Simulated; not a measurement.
# Scatterers in a linear Co chain

Wanted: T(E), conductance and thermopower of the chain with each of a few defects.

Main program and level: unnamed code; DFT RPBE, plane waves, PAW; relaxation of a chain's period, in the first sound run; inputs show where later runs differ.

## Step 1: Set-up

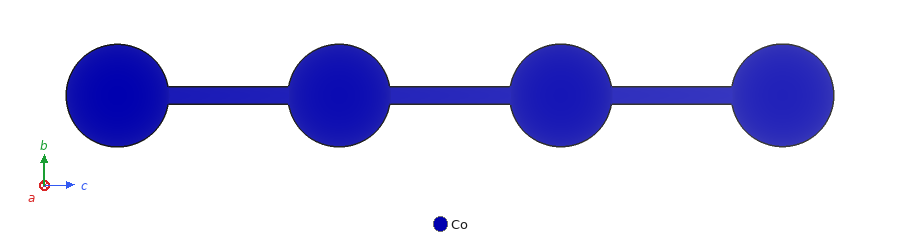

The starting structure, seen from the side, with the c axis across the page (cobalt blue). 1×1×3 cells are drawn. Some periodic images of atoms are drawn too.

The cell holds 1 atom: 1 Co. Cell: a = 7.500 Å, b = 7.500 Å, c = 2.344 Å, α = 90.0°, β = 90.0°, γ = 90.0°. Vacuum lies along a and b. The structure's axis is c.

## Step 2: Relaxing the period

Band widths follow the bond lengths, so the chain is relaxed first. The atoms and the third cell vector are free; the box across stays fixed as vacuum. Moments are seeded so that a magnetic state can form if it lies lower. A Fermi-Dirac smearing is set since the result may be a metal. The pressure printed is a third of the stress's trace over the whole box, vacuum included; only the stress along the axis is relaxed.

Contents of input.yaml:

```yaml
crystal:
  lattice:
    - [7.5, 0.0, 0.0]
    - [0.0, 7.5, 0.0]
    - [0.0, 0.0, 2.3436]
  atoms:
    - { symbol: Co, position: [0.5, 0.5, 0.0], spin: 2.0 }
magnetization:
  spin_polarized: true
kpoints:
  mp_grid: { grid: [1, 1, 35] }
scf:
  occupations: { method: fermi_dirac, width: 0.05 }
hamiltonian:
  xc: rpbe
relax:
  cell: { fix: [a, b, alpha, beta, gamma] }
  max_steps: 60
```

Command:

```
$ dft run input.yaml --threads 4 --pin off --max-ram 8192MiB --backend cpu --events-out ev --progress --plain --runs-dir out
```

Numbers of over 12 decimals in the logs are rounded to 6 here.

Output:

```text
Engine: dft, x86_64-unknown-linux-gnu
Pseudopotentials: kind: paw
Pseudopotential: Co, paw, valence charge 17, recommended cutoff 420 eV (normal), Co.paw
Functional definition: RPBE
  parameter kappa = 0.804
  parameter beta = 0.066725
  exchange = rpbe_x(kappa = kappa, mu = beta*pi^2/3)
  correlation = pbe_c(beta = beta)
Crystal: 1 atoms, lattice volume = 131.827 Å³
Basis set: ecut = 420 eV, 2551 PW (Γ), exchange–correlation on 108×108×32 points (8 copies of the dense FFT grid, shifted against one another)
Bands: 14, of which v1, the nominal top of the filled ones, is band 9 counted from 1 (8 counted from 0)
Symmetry: 16 space group operations
Space group: P4/mmm (ITA 123), of the structure as read, at distance tolerance 5.1e-5 Å
Magnetic group: BNS 123.339 (UNI 999), of the structure as read, at distance tolerance 5.1e-5 Å
k-points: 18 of 35
Non-local potential: Co, projectors of the file, l = 0: 3, l = 1: 2, l = 2: 3, l = 3: 1
PAW form: soft (Blöchl's): semilocal exchange-correlation on the pseudo side does not see the compensation charge
PAW frozen core: Co, regenerated for the run's functional, and the local potential with it (the file was generated under x = pbe(κ = 0.804, μ = 0.219515), c = pbe(β = 0.066725))
PAW one-centre angular grid: Co, 590 points (default); XC on 64 Gauss nodes
Initial density: superposition of atomic densities (neutral atoms: chi_scale 0, normalization atom)
Starting moments: Σ|m| = 2 μB on 1 of 1 site
Initial wavefunctions: pseudopotential atomic-orbital guess
Functional: x = rpbe, c = pbe(β = 0.066725)
SCF iter   1: F=—  HF=-5127.176648 eV  |F-HF|=—  |Δ(HF+E_count)|=         —  Δρ=3.34e-2 (↑3.34e-2 ↓8.34e-3)  dr2=1.42e0  dr2_m=3.86e-1  M=2.318 μB ∫|m|=2.325 μB  β_m=0.30  ethr=3.10e-3  ⟨swp⟩=5.2  Hψ=2918  notcnv=0
Mixer restart at iter 1: flushing history
preconditioner: auto → LDOS  [metal: Δε(μ)=0.032 eV  Ē_g=6.140 eV  σ=0.050 eV  W_gap=0.16  n_scr=20 (ndim 8)  ℏωp=9.7 eV  f_vac=0.695  D(μ)=4.26/eV (n_scr^D=24)]
spin=Collinear: LDOS preconditioning applied to the charge; magnetization (m = ρ↑ − ρ↓) channel mixes plain (no charge-response kernel on spin).
SCF iter   2: F=—  HF=-5127.575009 eV  |F-HF|=—  |Δ(HF+E_count)|=   3.98e-1  Δρ=1.87e-2 (↑1.87e-2 ↓9.69e-3)  dr2=3.86e-1  dr2_m=2.15e-1  M=2.330 μB ∫|m|=2.345 μB  β_m=0.52  ethr=3.10e-3  ⟨swp⟩=2.3  Hψ=1145  notcnv=0  defer=7
SCF iter   3: F=—  HF=-5128.044018 eV  |F-HF|=—  |Δ(HF+E_count)|=   4.69e-1  Δρ=3.67e-3 (↑3.67e-3 ↓2.92e-3)  dr2=1.99e-2  dr2_m=1.02e-2  M=2.313 μB ∫|m|=2.348 μB  β_m=0.60  ethr=2.27e-3  ⟨swp⟩=3.0  Hψ=959  notcnv=0  defer=7
SCF iter   4: F=—  HF=-5128.496439 eV  |F-HF|=—  |Δ(HF+E_count)|=         —  Δρ=2.06e-2 (↑1.66e-3 ↓2.06e-2)  dr2=8.11e-2  dr2_m=1.31e-1  M=2.312 μB ∫|m|=2.342 μB  β_m=1.00  ethr=1.17e-4  ⟨swp⟩=2.7  Hψ=1075  notcnv=0  defer=7
Mixer restart at iter 4: flushing history
SCF iter   5: F=—  HF=-5128.261926 eV  |F-HF|=—  |Δ(HF+E_count)|=   2.35e-1  Δρ=1.14e-3 (↑1.14e-3 ↓9.79e-4)  dr2=4.72e-4  dr2_m=1.15e-3  M=2.309 μB ∫|m|=2.336 μB  β_m=0.60  ethr=2.94e-4  ⟨swp⟩=2.5  Hψ=1096  notcnv=0  defer=7
SCF iter   6: F=—  HF=-5128.262719 eV  |F-HF|=—  |Δ(HF+E_count)|=   7.93e-4  Δρ=6.05e-4 (↑5.59e-4 ↓6.05e-4)  dr2=1.28e-4  dr2_m=3.51e-4  M=2.309 μB ∫|m|=2.334 μB  β_m=0.80  ethr=2.78e-6  ⟨swp⟩=2.2  Hψ=1123  notcnv=0  defer=8
SCF iter   7: F=—  HF=-5128.263206 eV  |F-HF|=—  |Δ(HF+E_count)|=   4.86e-4  Δρ=2.06e-4 (↑2.06e-4 ↓1.83e-4)  dr2=9.98e-5  dr2_m=1.12e-6  M=2.310 μB ∫|m|=2.335 μB  β_m=0.69  ethr=7.55e-7  ⟨swp⟩=2.0  Hψ=1000  notcnv=0  defer=8
SCF iter   8: F=—  HF=-5128.263172 eV  |F-HF|=—  |Δ(HF+E_count)|=   3.40e-5  Δρ=5.94e-5 (↑3.12e-5 ↓5.94e-5)  dr2=2.18e-6  dr2_m=1.08e-6  M=2.309 μB ∫|m|=2.334 μB  β_m=0.81  ethr=5.87e-7  ⟨swp⟩=2.2  Hψ=870  notcnv=0  defer=8
SCF iter   9: F=—  HF=-5128.263174 eV  |F-HF|=—  |Δ(HF+E_count)|=   1.89e-6  Δρ=8.79e-6 (↑5.64e-6 ↓8.79e-6)  dr2=5.74e-8  dr2_m=2.25e-8  M=2.309 μB ∫|m|=2.334 μB  β_m=0.85  ethr=1.28e-8  ⟨swp⟩=2.5  Hψ=903  notcnv=0  defer=8
SCF iter  10: F=-5128.263173 eV  HF=-5128.263173 eV  |F-HF|=3.24e-8  |Δ(HF+E_count)|=   2.89e-8  Δρ=2.03e-6 (↑1.74e-6 ↓2.03e-6)  dr2=4.21e-9  dr2_m=2.00e-9  M=2.309 μB ∫|m|=2.334 μB  ethr=3.38e-10  ⟨swp⟩=2.3  Hψ=1863  notcnv=0
SCF 1 converged in 10 iterations: F = -5128.263173 eV  dr2 = 4.21e-9
  greatest PAW one-centre occupation: 1.003 electrons in one spin orbital (limit 2), on the Co atom at site 0 (counted from 0), in its partial waves of l = 1
relax step   1: F+E_penalty+E_count = -5128.26317346 eV  Δ(F+E_penalty+E_count) = +0.000e0 eV  max|allowed force component| = 0.000e0 eV/Å  Δτ_max = 0.0000 Å  P = -0.551 GPa  Ω = 131.827 Å³  fix = [a, b, alpha, beta, gamma]  reactions: a -0.165, b -0.165 GPa  (10 SCF iters, dr2 threshold 1.00e-7 eV, accepted)
Crystal: 1 atoms, lattice volume = 130.200 Å³
Basis set: ecut = 420 eV, 2527 PW (Γ), exchange–correlation on 108×108×32 points (8 copies of the dense FFT grid, shifted against one another)
Initial density: handed on by an earlier stage of this run
Starting moments: Σ|m| = 2 μB on 1 of 1 site; this step starts from the density that it was given
Initial wavefunctions: those handed on with the density
iter 1 solved again at ethr=1.71e-6 eV; its pass at ethr=3.10e-3 eV (dr2=2.91e-4 eV) is discarded
SCF iter   1: F=—  HF=-5128.274500 eV  |F-HF|=—  |Δ(HF+E_count)|=         —  Δρ=4.97e-4 (↑2.72e-4 ↓4.97e-4)  dr2=3.55e-4  dr2_m=5.21e-5  M=2.309 μB ∫|m|=2.332 μB  β_m=0.65  ethr=1.71e-6  ⟨swp⟩=2.2  Hψ=3404  notcnv=0
preconditioner: auto → LDOS  [metal: Δε(μ)=0.059 eV  Ē_g=6.114 eV  σ=0.050 eV  W_gap=0.27  n_scr=8 (ndim 8)  ℏωp=9.8 eV  f_vac=0.719  D(μ)=1.18/eV (n_scr^D=8)]
spin=Collinear: LDOS preconditioning applied to the charge; magnetization (m = ρ↑ − ρ↓) channel mixes plain (no charge-response kernel on spin).
SCF iter   2: F=—  HF=-5128.274608 eV  |F-HF|=—  |Δ(HF+E_count)|=   1.09e-4  Δρ=1.64e-4 (↑1.01e-4 ↓1.64e-4)  dr2=3.25e-5  dr2_m=7.28e-6  M=2.307 μB ∫|m|=2.329 μB  β_m=0.53  ethr=1.71e-6  ⟨swp⟩=2.0  Hψ=861  notcnv=0
SCF iter   3: F=—  HF=-5128.274683 eV  |F-HF|=—  |Δ(HF+E_count)|=   7.48e-5  Δρ=1.51e-4 (↑1.51e-4 ↓7.98e-5)  dr2=2.26e-5  dr2_m=7.30e-6  M=2.306 μB ∫|m|=2.329 μB  β_m=0.56  ethr=1.91e-7  ⟨swp⟩=2.0  Hψ=976  notcnv=0
SCF iter   4: F=—  HF=-5128.274710 eV  |F-HF|=—  |Δ(HF+E_count)|=   2.73e-5  Δρ=9.06e-5 (↑9.06e-5 ↓7.81e-5)  dr2=2.30e-6  dr2_m=6.69e-6  M=2.305 μB ∫|m|=2.328 μB  β_m=0.78  ethr=1.33e-7  ⟨swp⟩=2.1  Hψ=642  notcnv=0
[...]
preconditioner: auto → LDOS  [metal: Δε(μ)=0.091 eV  Ē_g=6.285 eV  σ=0.050 eV  W_gap=0.42  n_scr=20 (ndim 8)  ℏωp=9.9 eV  f_vac=0.718  D(μ)=1.13/eV (n_scr^D=8)]
spin=Collinear: LDOS preconditioning applied to the charge; magnetization (m = ρ↑ − ρ↓) channel mixes plain (no charge-response kernel on spin).
SCF iter   2: F=—  HF=-5128.282757 eV  |F-HF|=—  |Δ(HF+E_count)|=   3.16e-4  Δρ=5.36e-4 (↑3.52e-4 ↓5.36e-4)  dr2=6.02e-4  dr2_m=1.01e-4  M=2.287 μB ∫|m|=2.308 μB  β_m=0.65  ethr=4.91e-6  ⟨swp⟩=2.0  Hψ=571  notcnv=0
SCF iter   3: F=—  HF=-5128.283562 eV  |F-HF|=—  |Δ(HF+E_count)|=   8.05e-4  Δρ=3.12e-4 (↑3.12e-4 ↓1.83e-4)  dr2=8.64e-5  dr2_m=3.55e-5  M=2.280 μB ∫|m|=2.302 μB  β_m=0.73  ethr=3.54e-6  ⟨swp⟩=2.0  Hψ=864  notcnv=0
SCF iter   4: F=—  HF=-5128.283639 eV  |F-HF|=—  |Δ(HF+E_count)|=   7.71e-5  Δρ=1.85e-4 (↑6.01e-5 ↓1.85e-4)  dr2=2.86e-5  dr2_m=1.01e-5  M=2.274 μB ∫|m|=2.297 μB  β_m=0.85  ethr=5.08e-7  ⟨swp⟩=2.0  Hψ=957  notcnv=0
SCF iter   5: F=—  HF=-5128.283639 eV  |F-HF|=—  |Δ(HF+E_count)|=   4.21e-7  Δρ=2.67e-5 (↑1.31e-5 ↓2.67e-5)  dr2=9.08e-7  dr2_m=1.53e-7  M=2.274 μB ∫|m|=2.297 μB  β_m=0.92  ethr=1.68e-7  ⟨swp⟩=2.0  Hψ=835  notcnv=0
SCF iter   6: F=—  HF=-5128.283639 eV  |F-HF|=—  |Δ(HF+E_count)|=   2.21e-7  Δρ=2.64e-6 (↑2.64e-6 ↓2.49e-6)  dr2=7.60e-9  dr2_m=2.84e-9  M=2.274 μB ∫|m|=2.297 μB  β_m=0.96  ethr=5.34e-9  ⟨swp⟩=2.2  Hψ=915  notcnv=0
SCF iter   7: F=-5128.283639 eV  HF=-5128.283639 eV  |F-HF|=5.54e-8  |Δ(HF+E_count)|=   1.03e-8  Δρ=1.14e-6 (↑7.91e-7 ↓1.14e-6)  dr2=2.39e-9  dr2_m=2.27e-10  M=2.274 μB ∫|m|=2.297 μB  ethr=4.47e-11  ⟨swp⟩=1.8  Hψ=1682  notcnv=0
SCF 3 converged in 7 iterations: F = -5128.283639 eV  dr2 = 2.39e-9
relax step   3: F+E_penalty+E_count = -5128.28363930 eV  Δ(F+E_penalty+E_count) = -8.924e-3 eV  max|allowed force component| = 0.000e0 eV/Å  Δτ_max = 0.0000 Å  P = -0.051 GPa  Ω = 126.643 Å³  energy of the carried Pulay correction = +5.568e-4 eV  fix = [a, b, alpha, beta, gamma]  reactions: a -0.166, b -0.166 GPa  (7 SCF iters, dr2 threshold 1.00e-7 eV, accepted)
[...]
relax step   4: F+E_penalty+E_count = -5128.28386730 eV  Δ(F+E_penalty+E_count) = -2.280e-4 eV  max|allowed force component| = 0.000e0 eV/Å  Δτ_max = 0.0000 Å  P = -0.116 GPa  Ω = 127.225 Å³  energy of the carried Pulay correction = +4.932e-4 eV  fix = [a, b, alpha, beta, gamma]  reactions: a -0.166, b -0.166 GPa  (7 SCF iters, dr2 threshold 7.89e-8 eV, accepted)
Initial wavefunctions: pseudopotential atomic-orbital guess (no wavefunctions were taken with the density)
iter 1 solved again at ethr=1.67e-7 eV; its pass at ethr=3.10e-3 eV (dr2=2.84e-5 eV) is discarded
SCF iter   1: F=—  HF=-5128.283363 eV  |F-HF|=—  |Δ(HF+E_count)|=         —  Δρ=4.18e-5 (↑3.17e-5 ↓4.18e-5)  dr2=8.32e-7  dr2_m=1.58e-7  M=2.282 μB ∫|m|=2.305 μB  β_m=0.65  ethr=1.67e-7  ⟨swp⟩=3.1  Hψ=4325  notcnv=0
preconditioner: auto → LDOS  [metal: Δε(μ)=0.096 eV  Ē_g=6.254 eV  σ=0.050 eV  W_gap=0.45  n_scr=8 (ndim 8)  ℏωp=9.9 eV  f_vac=0.720  D(μ)=1.19/eV (n_scr^D=8)]
spin=Collinear: LDOS preconditioning applied to the charge; magnetization (m = ρ↑ − ρ↓) channel mixes plain (no charge-response kernel on spin).
SCF iter   2: F=—  HF=-5128.283365 eV  |F-HF|=—  |Δ(HF+E_count)|=   2.30e-6  Δρ=1.48e-5 (↑1.26e-5 ↓1.48e-5)  dr2=3.97e-7  dr2_m=1.94e-8  M=2.282 μB ∫|m|=2.305 μB  β_m=0.59  ethr=4.89e-9  ⟨swp⟩=2.5  Hψ=842  notcnv=0
SCF iter   3: F=—  HF=-5128.283365 eV  |F-HF|=—  |Δ(HF+E_count)|=   1.07e-7  Δρ=8.70e-6 (↑3.96e-6 ↓8.70e-6)  dr2=3.31e-8  dr2_m=1.13e-8  M=2.282 μB ∫|m|=2.304 μB  β_m=0.60  ethr=2.34e-9  ⟨swp⟩=2.0  Hψ=654  notcnv=0
SCF iter   4: F=—  HF=-5128.283365 eV  |F-HF|=—  |Δ(HF+E_count)|=   1.97e-7  Δρ=2.98e-6 (↑2.98e-6 ↓1.96e-6)  dr2=3.24e-9  dr2_m=6.23e-9  M=2.282 μB ∫|m|=2.304 μB  β_m=0.80  ethr=1.94e-10  ⟨swp⟩=2.1  Hψ=798  notcnv=0
SCF iter   5: F=—  HF=-5128.283365 eV  |F-HF|=—  |Δ(HF+E_count)|=   2.83e-8  Δρ=4.69e-7 (↑4.69e-7 ↓3.65e-7)  dr2=5.26e-11  dr2_m=1.81e-10  M=2.282 μB ∫|m|=2.304 μB  β_m=0.86  ethr=1.91e-11  ⟨swp⟩=2.0  Hψ=660  notcnv=0
SCF iter   6: F=—  HF=-5128.283365 eV  |F-HF|=—  |Δ(HF+E_count)|=   3.91e-9  Δρ=1.57e-7 (↑1.57e-7 ↓5.17e-8)  dr2=1.48e-11  dr2_m=1.01e-11  M=2.282 μB ∫|m|=2.304 μB  β_m=0.67  ethr=1.00e-12  ⟨swp⟩=2.3  Hψ=699  notcnv=0
SCF iter   7: F=—  HF=-5128.283365 eV  |F-HF|=—  |Δ(HF+E_count)|=  7.28e-12  Δρ=5.27e-8 (↑5.27e-8 ↓2.04e-8)  dr2=3.29e-12  dr2_m=6.09e-13  M=2.282 μB ∫|m|=2.304 μB  β_m=0.42  ethr=1.00e-12  ⟨swp⟩=1.6  Hψ=552  notcnv=0
SCF iter   8: F=-5128.283365 eV  HF=-5128.283365 eV  |F-HF|=2.36e-11  |Δ(HF+E_count)|=  5.46e-12  Δρ=2.27e-8 (↑7.89e-9 ↓2.27e-8)  dr2=3.56e-13  dr2_m=1.99e-13  M=2.282 μB ∫|m|=2.304 μB  ethr=1.00e-12  ⟨swp⟩=3.3  Hψ=1743  notcnv=0
SCF 5 converged in 8 iterations: F = -5128.283365 eV  dr2 = 3.56e-13
relax step   5: F+E_penalty+E_count = -5128.28336498 eV  Δ(F+E_penalty+E_count) = +5.023e-4 eV  max|allowed force component| = 0.000e0 eV/Å  Δτ_max = 0.0000 Å  P = -0.115 GPa  Ω = 127.225 Å³  fix = [a, b, alpha, beta, gamma]  reactions: a -0.165, b -0.165 GPa  stress off target by 1.42e-2 GPa on what of the cell is left free  SCF on the basis re-selected at this cell (its energy is not comparable with the rows above)  (8 SCF iters)
basis re-selected at this cell: Δ(F+E_penalty+E_count) = +5.023e-4 eV, ΔP = +0.001 GPa vs the last step (what re-selecting the basis moved, of the pressure what is left beyond the Pulay correction that the steps carried, after the strain that the cell walked since its last selection, with what the two solves' SCF thresholds leave and, on support functions, any second-order correction that the steps lacked; it is no measure of the basis error at this ecutwfc). This SCF's stress stands 1.42e-2 GPa from its target on what of the cell is left free (relax.cell.stress_tol is 5.00e-2 GPa) and its largest allowed force component is 0.00e0 eV/Å (relax.f_tol is 1.00e-2 eV/Å): [rest of the remark cut]
SCF converged after 8 iterations
Magnetization: 2.2816 μB (9.6408 up, 7.3592 down)
Absolute magnetization: 2.3044 μB (∫|ρ↑−ρ↓|, with the PAW one-centre terms)
Spin contamination: 0.0138 ħ² per cell (⟨S²⟩ above its minimum at these occupations)
Per-site moments (μB) at R_I (Å): [(2.097706, 0.932986)]
Free energy (F): -5128.283365 eV
Harris-Foulkes:  -5128.283365 eV  (|F-HF|=2.36e-11)
Internal energy: -5128.273539 eV  (E = F + TS)
E sigma→0 (E₀):  -5128.278452 eV
Entropy (-TS):   -0.009825 eV (-9.825 meV/atom)
Fermi energy:    -2.255510 eV
--- Per-component energies (eV) ---
  E_band       = -593.128679
  E_kinetic    = 449.874078
  E_local      = -7075.000109  (includes V_loc(G=0)·N_el)
  E_nonlocal   = 464.431581
  E_hartree    = 3134.520191
  E_xc         = -154.693494
  E_vxc        = -198.521507  (∫ρ·V_xc dr)
  E_paw        = -1528.382575  (= ΣΔE_a)
  E_vpaw       = -502.953142  (= ΣTr[D̂ρ^β])
  E_aug_tail   = 0.000096  (compensation charges beyond the density's cutoff)
  E_ewald      = -418.976988
  E_core_change = -0.046320  (= ΣΔE_core)
  E_smearing   = -0.009825  (= −TS)
  E_closure    = -0.000000  (closes the sum)
  Σ components = -5128.283365   (vs F -5128.283365, Δ=0.00e0)
--- Forces (eV/Å), atoms counted from 1 ---
  atom   1  Co    -0.00000000    -0.00000000     0.00000000
  max |Σ_I F_I| component: 5.05e-29 eV/Å
--- Stress (GPa, compression-positive) ---
       -0.164864       0.000000       0.000000
        0.000000      -0.164864       0.000000
        0.000000       0.000000      -0.014216
  P = ⅓ Tr σ = -0.1146 GPa (-1.146 kbar)
--- Relaxed structure (4 steps of the walk, 4 accepted, 1 SCFs on fresh bases) ---
  F+E_penalty+E_count = -5128.28336498 eV   max|allowed force component| = 0.000e0 eV/Å   (the final SCF, on the basis selected at the relaxed cell)
  cell:  # Å, volume = 127.2253 Å³
    - [7.5, 0.0, 0.0]
    - [0.0, 7.5, 0.0]
    - [0.0, 0.0, 2.261783]
  atoms:
    - { symbol: Co, position: [0.5, 0.5, 0.0] }
```

The job ended after 2.9 s (4 threads of INTEL XEON PLATINUM 8581C at 2.30GHz (Emerald Rapids), shared host; peak memory 0.46 GiB).

Step by step:

| step | energy less that of the first step (eV) | largest force component (eV/Å) | pressure (GPa) | volume (Å³) |
| --- | --- | --- | --- | --- |
| 1 | 0.0000 | 0.0000 | -0.55 | 131.83 |
| 2 | -0.0115 | 0.0000 | -0.41 | 130.20 |
| 3 | -0.0205 | 0.0000 | -0.05 | 126.64 |
| 4 | -0.0207 | 0.0000 | -0.12 | 127.23 |
| 5* | -0.0202 | 0.0000 | -0.11 | 127.23 |

Relaxation steps marked * repeat the geometry before them on a plane-wave basis chosen anew for their cell, so energy and pressure can jump there.

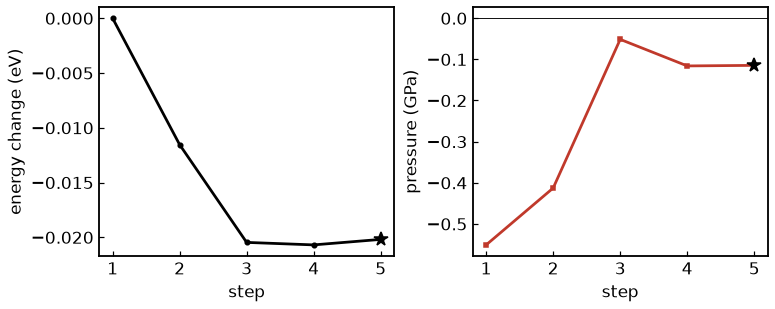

Energy and pressure along the relaxation. Stars mark steps on a basis chosen anew.

```
cell as run  before  after  change
      c (Å)   2.344  2.262  -3.5 %
```

Final coordinates:

```
Co
1.0
     7.50000    0.00000    0.00000
     0.00000    7.50000    0.00000
     0.00000    0.00000    2.26178
Co
1
Direct
  0.50000 0.50000 0.00000
```

Numbers from this step:

```yaml
energy_at_zero_smearing: -5128.2785 eV
total_moment: 2.282 μB
absolute_moment: 2.304 μB
cell_length_along_the_wire: 2.262 Å
```

Site moment by atom:

```
atom  site moment (μB)
 Co1              2.10
```

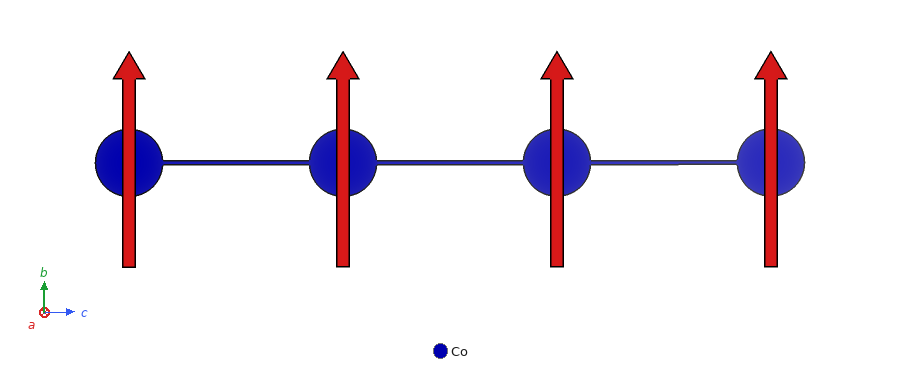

Site moment as arrows, the longest 2.10 μB. Up and down stand for the sign. Arrows give size and sign along the axis of quantisation, drawn up and down the page. 1×1×3 cells are drawn. Some periodic images of atoms are drawn too.

The cell's length comes to 2.262 Å with an absolute moment of 2.30 μB a cell.

(Part 1 of 7 ends here.)

[Logs are printed without paths, hosts, clocks, repeated set-up lines and the standing remarks that a program may print on its own settings, such as how far it seeks lower states.]

[Hosts, paths, dates, database ids (printed as entryN), source tags and the programs' standing remarks are cut or masked in the printed files.]
